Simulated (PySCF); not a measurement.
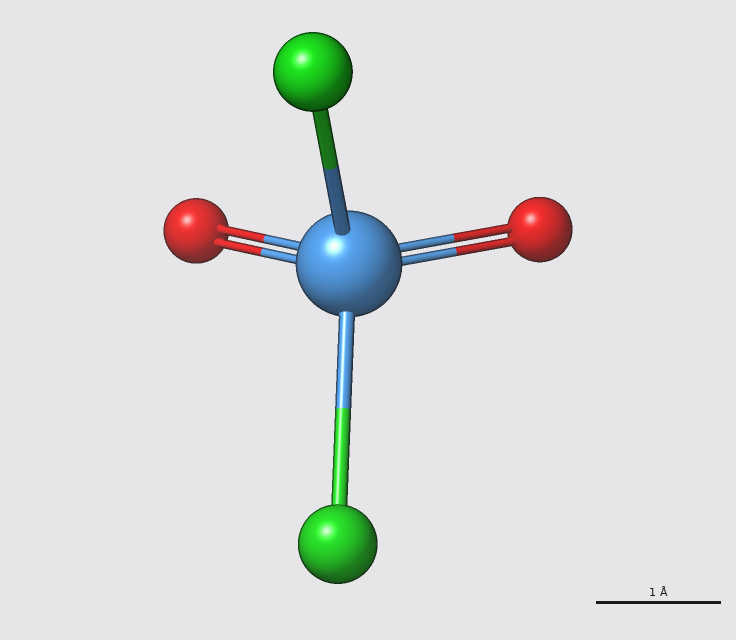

The picture shows a molecular structure as a ball-and-stick model. Double and triple bonds are drawn as two and three sticks. Colours: tantalum blue, oxygen red, chlorine green.

Charge −1, singlet. The geometry was computed by an optimisation with PBE0-D3(BJ)/def2-SVP. No frequency run is at hand to confirm it as a minimum.

Count the atoms of each element.

Answer. TaCl₂O₂⁻, 5 atoms: 1 tantalum, 2 chlorine and 2 oxygen.

How many atoms are distinct by symmetry?

Answer. 3: 1 Ta, 2 O, 2 Cl.

How many bonds of each kind are drawn?

Answer. 2 O–Ta, 2 Cl–Ta.

Write the SMILES.

Answer. [O]=[Ta-](=[O])([Cl])[Cl]

What is the point group of this geometry?

Answer. C2v.

Timing: the PBE0-D3(BJ)/def2-SVP geometry optimisation behind this (5 atoms in its input) took 61 s on one thread (processor not recorded).
